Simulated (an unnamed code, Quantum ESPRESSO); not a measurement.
# Ballistic transmission: H₂ in line between two Pt chains, part 2 of 4

Wanted: the transmission near the Fermi level and the conductance of this junction: H₂ in line between two Pt chains.

Quantum ESPRESSO 7.5; plane-wave DFT, PBE, GBRV ultrasoft pseudopotentials; cross-check by the unnamed code with PAW datasets.

So far. Step 2 (Ground state): The run needed 24 iterations to bring the estimated error under 1e-07 Ry; the largest force on any atom, held or free, is 4.55 eV/Å.

**3. The open system**

Level of this step: transmission by pwcond, lead and junction from one cell; plane-wave DFT, PBE, GBRV ultrasoft pseudopotentials (Quantum ESPRESSO).

prefixt takes both regions from one run: the lead from 0 to bdl, the scattering region from bdl to bds (units of alat). ikind = 1 puts the same lead on both sides. The program's T_tot counts both spins in a run without spin; the tables below give T per spin.

File cond.in:

```
&inputcond
  outdir = './out'
  prefixt = 'scf'
  tran_file = 'cond.dat'
  bdl = 0.6400000000
  bds = 4.6607466667
  ikind = 1
  ewind = 4.0
  epsproj = 1e-05
  nz1 = 7
  energy0 = 2.0
  denergy = -0.1
/
1
  0.00000000 0.00000000 1.00000000
41
```

Command:

```console
$ OMP_NUM_THREADS=1 mpirun -n 8 pwcond.x -in cond.in > cond.out
```

Output:

```text
[banner, memory and clock lines left out]
Program PWCOND v.7.5 starts

          URL

     ./out/scf.save/

     IMPORTANT: XC functional enforced from input :
     Exchange-correlation= PBE
                           (   1   4   3   4   0   0   0)
     Any further DFT definition will be discarded
     Please, verify this is what you really want

     negative rho (up, down):  2.513E+00 0.000E+00
     Reading collected, re-writing distributed wavefunctions

===== INPUT FILE containing all the regions =====

     GEOMETRY:

     lattice parameter (alat)  =      14.1729  a.u.
     the volume                =   13268.9296 (a.u.)^3
     the cross section         =     200.8724 (a.u.)^2
     l of the unit cell        =       4.6607 (alat)
     number of atoms/cell      =           16
     number of atomic types    =            2

     crystal axes: (cart. coord. in units of alat)
               a(1) = (  1.0000  0.0000  0.0000 )
               a(2) = (  0.0000  1.0000  0.0000 )
               a(3) = (  0.0000  0.0000  4.6607 )

   Cartesian axes

     site n.     atom                  positions (alat units)
          1        Pt     tau(  1)=(  0.5000  0.5000  4.6607  )
          2        Pt     tau(  2)=(  0.5000  0.5000  0.3200  )
          3        Pt     tau(  3)=(  0.5000  0.5000  0.6400  )
          4        Pt     tau(  4)=(  0.5000  0.5000  0.9600  )
          5        Pt     tau(  5)=(  0.5000  0.5000  1.2800  )
          6        Pt     tau(  6)=(  0.5000  0.5000  1.6000  )
          7        Pt     tau(  7)=(  0.5000  0.5000  1.9200  )
          8        H      tau(  8)=(  0.5000  0.5000  2.1137  )
          9        H      tau(  9)=(  0.5000  0.5000  2.2270  )
         10        Pt     tau( 10)=(  0.5000  0.5000  2.4207  )
         11        Pt     tau( 11)=(  0.5000  0.5000  2.7407  )
         12        Pt     tau( 12)=(  0.5000  0.5000  3.0607  )
         13        Pt     tau( 13)=(  0.5000  0.5000  3.3807  )
         14        Pt     tau( 14)=(  0.5000  0.5000  3.7007  )
         15        Pt     tau( 15)=(  0.5000  0.5000  4.0207  )
         16        Pt     tau( 16)=(  0.5000  0.5000  4.3407  )

     nr1s                      =           54
     nr2s                      =           54
     nr3s                      =          250
     nr1sx                     =           54
     nr2sx                     =           54
     nr3sx                     =          250
     nr1                       =           60
     nr2                       =           60
     nr3                       =          288
     nr1x                      =           60
     nr2x                      =           60
     nr3x                      =          288

 _______________________________
  Radii of nonlocal spheres:

     type       ibeta     ang. mom.          radius (alat units)
       Pt         1         0                    0.1753
       Pt         2         0                    0.1753
       Pt         3         1                    0.1753
       Pt         4         1                    0.1753
       Pt         5         2                    0.1753
       Pt         6         2                    0.1753
       H          1         0                    0.0848
       H          2         0                    0.0848
----- General information -----

--- T calc. with identical leads (ikind=1) ---

     nrx                       =           54
     nry                       =           54
     nz1                       =            7

     energy0               =         2.0E+00
     denergy               =        -1.0E-01
     nenergy               =         41
     ecut2d                =         3.4E+01
     ewind                 =         4.0E+00
     epsproj               =         1.0E-05

     number of k_|| points=    1
                       cryst. coord.
        k(    1) = (   0.0000000   0.0000000), wk =   1.0000000
----- Information about left/right lead -----

     nocros                   =           18
     noins                    =           18
     norb                     =           54
     norbf                    =          238
     nrz                      =           34

      iorb      type   ibeta   ang. mom.   m       position (alat)
        1        1       1        0        1   taunew(   1)=(  0.5000  0.5000  0.0000)
        2        1       2        0        1   taunew(   2)=(  0.5000  0.5000  0.0000)
        3        1       3        1        1   taunew(   3)=(  0.5000  0.5000  0.0000)
        4        1       3        1        2   taunew(   4)=(  0.5000  0.5000  0.0000)
        5        1       3        1        3   taunew(   5)=(  0.5000  0.5000  0.0000)
        6        1       4        1        1   taunew(   6)=(  0.5000  0.5000  0.0000)
        7        1       4        1        2   taunew(   7)=(  0.5000  0.5000  0.0000)
        8        1       4        1        3   taunew(   8)=(  0.5000  0.5000  0.0000)
        9        1       5        2        1   taunew(   9)=(  0.5000  0.5000  0.0000)
       10        1       5        2        2   taunew(  10)=(  0.5000  0.5000  0.0000)
       11        1       5        2        3   taunew(  11)=(  0.5000  0.5000  0.0000)
       12        1       5        2        4   taunew(  12)=(  0.5000  0.5000  0.0000)
       13        1       5        2        5   taunew(  13)=(  0.5000  0.5000  0.0000)
       14        1       6        2        1   taunew(  14)=(  0.5000  0.5000  0.0000)
       15        1       6        2        2   taunew(  15)=(  0.5000  0.5000  0.0000)
       16        1       6        2        3   taunew(  16)=(  0.5000  0.5000  0.0000)
       17        1       6        2        4   taunew(  17)=(  0.5000  0.5000  0.0000)
       18        1       6        2        5   taunew(  18)=(  0.5000  0.5000  0.0000)
       19        1       1        0        1   taunew(  19)=(  0.5000  0.5000  0.3200)
       20        1       2        0        1   taunew(  20)=(  0.5000  0.5000  0.3200)
       21        1       3        1        1   taunew(  21)=(  0.5000  0.5000  0.3200)
       22        1       3        1        2   taunew(  22)=(  0.5000  0.5000  0.3200)
       23        1       3        1        3   taunew(  23)=(  0.5000  0.5000  0.3200)
       24        1       4        1        1   taunew(  24)=(  0.5000  0.5000  0.3200)
       25        1       4        1        2   taunew(  25)=(  0.5000  0.5000  0.3200)
       26        1       4        1        3   taunew(  26)=(  0.5000  0.5000  0.3200)
       27        1       5        2        1   taunew(  27)=(  0.5000  0.5000  0.3200)
       28        1       5        2        2   taunew(  28)=(  0.5000  0.5000  0.3200)
[...]
229        1       5        2        1   taunew( 229)=(  0.5000  0.5000  4.0207)
      230        1       5        2        2   taunew( 230)=(  0.5000  0.5000  4.0207)
      231        1       5        2        3   taunew( 231)=(  0.5000  0.5000  4.0207)
      232        1       5        2        4   taunew( 232)=(  0.5000  0.5000  4.0207)
      233        1       5        2        5   taunew( 233)=(  0.5000  0.5000  4.0207)
      234        1       6        2        1   taunew( 234)=(  0.5000  0.5000  4.0207)
      235        1       6        2        2   taunew( 235)=(  0.5000  0.5000  4.0207)
      236        1       6        2        3   taunew( 236)=(  0.5000  0.5000  4.0207)
      237        1       6        2        4   taunew( 237)=(  0.5000  0.5000  4.0207)
      238        1       6        2        5   taunew( 238)=(  0.5000  0.5000  4.0207)
 ngper, shell number =          545          70
 ngper, n2d =          545         155
---  E-Ef =    2.0000000  k =    0.0000000   0.0000000
---  ie =          1  ik =          1
 Nchannels of the left tip =            1
 Right moving states:
   k1(2pi/a)   k2(2pi/a)   E-Ef (eV)
  -0.2472647   0.0000295   2.0000000
 Left moving states:
   k1(2pi/a)   k2(2pi/a)   E-Ef (eV)
   0.2472647   0.0000295   2.0000000

 to transmit
 Band j to band i transmissions and reflections:
    j         i     |T_ij|^2    |R_ij|^2

    1 -->     1     0.96848     0.03152
   Total T_j, R_j =    0.96848  0.03152

E-Ef(ev), T(x2 spins) =    2.0000000   1.9369651
---  E-Ef =    1.9000000  k =    0.0000000   0.0000000
---  ie =          2  ik =          1
 Nchannels of the left tip =            1
 Right moving states:
   k1(2pi/a)   k2(2pi/a)   E-Ef (eV)
  -0.2537597   0.0000303   1.9000000
 Left moving states:
   k1(2pi/a)   k2(2pi/a)   E-Ef (eV)
   0.2537597   0.0000303   1.9000000

 to transmit
 Band j to band i transmissions and reflections:
    j         i     |T_ij|^2    |R_ij|^2

    1 -->     1     0.96365     0.03636
   Total T_j, R_j =    0.96365  0.03636

E-Ef(ev), T(x2 spins) =    1.9000000   1.9272907
---  E-Ef =    1.8000000  k =    0.0000000   0.0000000
---  ie =          3  ik =          1
 Nchannels of the left tip =            1
 Right moving states:
   k1(2pi/a)   k2(2pi/a)   E-Ef (eV)
  -0.2603126   0.0000311   1.8000000
 Left moving states:
   k1(2pi/a)   k2(2pi/a)   E-Ef (eV)
   0.2603126   0.0000311   1.8000000

 to transmit
 Band j to band i transmissions and reflections:
    j         i     |T_ij|^2    |R_ij|^2

    1 -->     1     0.95766     0.04234
   Total T_j, R_j =    0.95766  0.04234

E-Ef(ev), T(x2 spins) =    1.8000000   1.9153231
[... further energies and points left out ...]
---  E-Ef =   -1.8000000  k =    0.0000000   0.0000000
---  ie =         39  ik =          1
 Nchannels of the left tip =            3
 Right moving states:
   k1(2pi/a)   k2(2pi/a)   E-Ef (eV)
  -0.4277032  -0.0000058  -1.8000000
  -0.4578887   0.0000029  -1.8000000
  -0.4578887   0.0000029  -1.8000000
 Left moving states:
   k1(2pi/a)   k2(2pi/a)   E-Ef (eV)
   0.4277033  -0.0000058  -1.8000000
   0.4578887   0.0000029  -1.8000000
   0.4578887   0.0000029  -1.8000000

 to transmit
 Band j to band i transmissions and reflections:
    j         i     |T_ij|^2    |R_ij|^2

    1 -->     1     0.97573     0.02427
    1 -->     2     0.00000     0.00000
    1 -->     3     0.00000     0.00000
   Total T_j, R_j =    0.97573  0.02427

    2 -->     1     0.00000     0.00000
    2 -->     2     0.04754     0.00078
    2 -->     3     0.00000     0.95169
   Total T_j, R_j =    0.04754  0.95246

    3 -->     1     0.00000     0.00000
    3 -->     2     0.00000     0.95169
    3 -->     3     0.04754     0.00078
   Total T_j, R_j =    0.04754  0.95246

E-Ef(ev), T(x2 spins) =   -1.8000000   2.1415995
---  E-Ef =   -1.9000000  k =    0.0000000   0.0000000
---  ie =         40  ik =          1
 Nchannels of the left tip =            3
 Right moving states:
   k1(2pi/a)   k2(2pi/a)   E-Ef (eV)
  -0.4355852  -0.0000047  -1.9000000
  -0.4729723   0.0000028  -1.9000000
  -0.4729723   0.0000028  -1.9000000
 Left moving states:
   k1(2pi/a)   k2(2pi/a)   E-Ef (eV)
   0.4355852  -0.0000047  -1.9000000
   0.4729723   0.0000028  -1.9000000
   0.4729723   0.0000028  -1.9000000

 to transmit
 Band j to band i transmissions and reflections:
    j         i     |T_ij|^2    |R_ij|^2

    1 -->     1     0.97675     0.02325
    1 -->     2     0.00000     0.00000
    1 -->     3     0.00000     0.00000
   Total T_j, R_j =    0.97675  0.02325

    2 -->     1     0.00000     0.00000
    2 -->     2     0.04211     0.00057
    2 -->     3     0.00000     0.95732
   Total T_j, R_j =    0.04211  0.95789

    3 -->     1     0.00000     0.00000
    3 -->     2     0.00000     0.95732
    3 -->     3     0.04211     0.00057
   Total T_j, R_j =    0.04211  0.95789

E-Ef(ev), T(x2 spins) =   -1.9000000   2.1219346
---  E-Ef =   -2.0000000  k =    0.0000000   0.0000000
---  ie =         41  ik =          1
 Nchannels of the left tip =            3
 Right moving states:
   k1(2pi/a)   k2(2pi/a)   E-Ef (eV)
  -0.4433751  -0.0000036  -2.0000000
  -0.4883165   0.0000028  -2.0000000
  -0.4883165   0.0000028  -2.0000000
 Left moving states:
   k1(2pi/a)   k2(2pi/a)   E-Ef (eV)
   0.4433751  -0.0000036  -2.0000000
   0.4883165   0.0000028  -2.0000000
   0.4883165   0.0000028  -2.0000000

 to transmit
 Band j to band i transmissions and reflections:
    j         i     |T_ij|^2    |R_ij|^2

    1 -->     1     0.97825     0.02175
    1 -->     2     0.00000     0.00000
    1 -->     3     0.00000     0.00000
   Total T_j, R_j =    0.97825  0.02175

    2 -->     1     0.00000     0.00000
    2 -->     2     0.03525     0.00046
    2 -->     3     0.00000     0.96428
   Total T_j, R_j =    0.03525  0.96475

    3 -->     1     0.00000     0.00000
    3 -->     2     0.00000     0.96428
    3 -->     3     0.03525     0.00046
   Total T_j, R_j =    0.03525  0.96475

E-Ef(ev), T(x2 spins) =   -2.0000000   2.0975141
   T_tot     2.00000      0.19370E+01
   T_tot     1.90000      0.19273E+01
   T_tot     1.80000      0.19153E+01
   T_tot     1.70000      0.19006E+01
   T_tot     1.60000      0.18824E+01
   T_tot     1.50000      0.18600E+01
   T_tot     1.40000      0.18325E+01
   T_tot     1.30000      0.17987E+01
   T_tot     1.20000      0.17571E+01
   T_tot     1.10000      0.17061E+01
   T_tot     1.00000      0.16440E+01
   T_tot     0.90000      0.15689E+01
   T_tot     0.80000      0.14793E+01
   T_tot     0.70000      0.14348E+01
   T_tot     0.60000      0.14418E+01
   T_tot     0.50000      0.14316E+01
   T_tot     0.40000      0.13987E+01
   T_tot     0.30000      0.14253E+01
   T_tot     0.20000      0.25326E+01
   T_tot     0.10000      0.28126E+01
   T_tot    -0.00000      0.28284E+01
   T_tot    -0.10000      0.27623E+01
   T_tot    -0.20000      0.27060E+01
   T_tot    -0.30000      0.26481E+01
   T_tot    -0.40000      0.25799E+01
   T_tot    -0.50000      0.25156E+01
   T_tot    -0.60000      0.24588E+01
   T_tot    -0.70000      0.24116E+01
   T_tot    -0.80000      0.23738E+01
   T_tot    -0.90000      0.23396E+01
   T_tot    -1.00000      0.23131E+01
   T_tot    -1.10000      0.22772E+01
   T_tot    -1.20000      0.22538E+01
   T_tot    -1.30000      0.22315E+01
   T_tot    -1.40000      0.22104E+01
   T_tot    -1.50000      0.21915E+01
   T_tot    -1.60000      0.21740E+01
   T_tot    -1.70000      0.21588E+01
   T_tot    -1.80000      0.21416E+01
   T_tot    -1.90000      0.21219E+01
   T_tot    -2.00000      0.20975E+01

Note: The following floating-point exceptions are signalling: IEEE_UNDERFLOW_FLAG
Note: The following floating-point exceptions are signalling: IEEE_UNDERFLOW_FLAG
Note: The following floating-point exceptions are signalling: IEEE_UNDERFLOW_FLAG
Note: The following floating-point exceptions are signalling: IEEE_UNDERFLOW_FLAG
Note: The following floating-point exceptions are signalling: IEEE_UNDERFLOW_FLAG
Note: The following floating-point exceptions are signalling: IEEE_UNDERFLOW_FLAG
Note: The following floating-point exceptions are signalling: IEEE_UNDERFLOW_FLAG
Note: The following floating-point exceptions are signalling: IEEE_UNDERFLOW_FLAG
```

Read from the output:

- lead channels at the Fermi level, one spin: 4
- transmission at the Fermi level, one spin: 1.414
- conductance: 1.414 G₀

Per spin. Table of open channels by energy, zero at the Fermi level:

| energy (eV) | open channels |
| --- | --- |
| -2.00 | 3 |
| -1.70 | 3 |
| -1.40 | 6 |
| -1.10 | 6 |
| -0.80 | 6 |
| -0.50 | 6 |
| -0.20 | 4 |
| 0.00 | 4 |
| 0.20 | 4 |
| 0.50 | 3 |
| 0.80 | 1 |
| 1.10 | 1 |
| 1.40 | 1 |
| 1.70 | 1 |
| 2.00 | 1 |

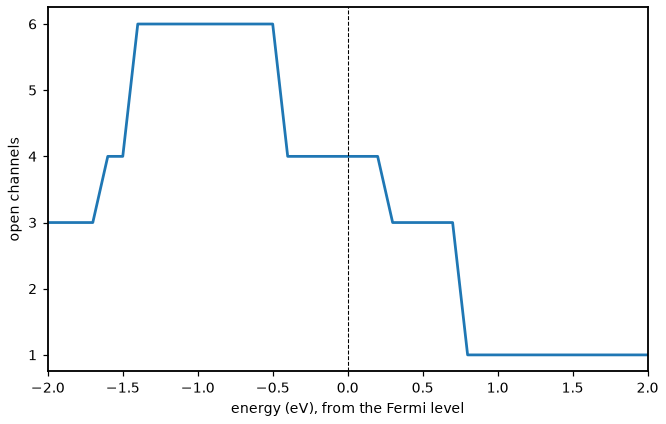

Open channels against energy.

Per spin. The transmission by energy, zero at the Fermi level:

| energy (eV) | transmission |
| --- | --- |
| -2.00 | 1.05 |
| -1.70 | 1.08 |
| -1.40 | 1.11 |
| -1.10 | 1.14 |
| -0.80 | 1.19 |
| -0.50 | 1.26 |
| -0.20 | 1.35 |
| 0.00 | 1.41 |
| 0.20 | 1.27 |
| 0.50 | 0.716 |
| 0.80 | 0.740 |
| 1.10 | 0.853 |
| 1.40 | 0.916 |
| 1.70 | 0.950 |
| 2.00 | 0.968 |

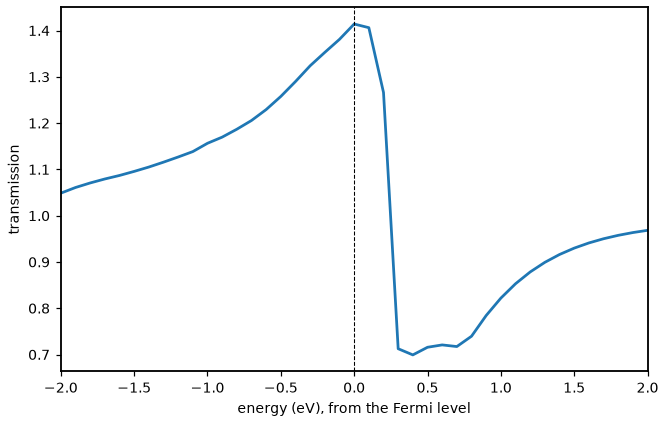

Transmission against energy.

The run is unpolarised; a magnetic state was not tried, may lie lower and would change T.

At no point does T exceed the number of channels.

[end of part 2 of 4]

[Logs are printed without paths, hosts, clocks, repeated set-up lines and the standing remarks that a program may print on its own settings, such as how far it seeks lower states.]

[Hosts, paths, dates, database ids (printed as entryN), source tags and the programs' standing remarks are cut or masked in the printed files.]

[Maps of the electrostatic potential energy from the unnamed code leave out the sawtooth potential of an applied field or a dipole correction, so their vacuum need not be flat; planar profiles and work functions include it.]
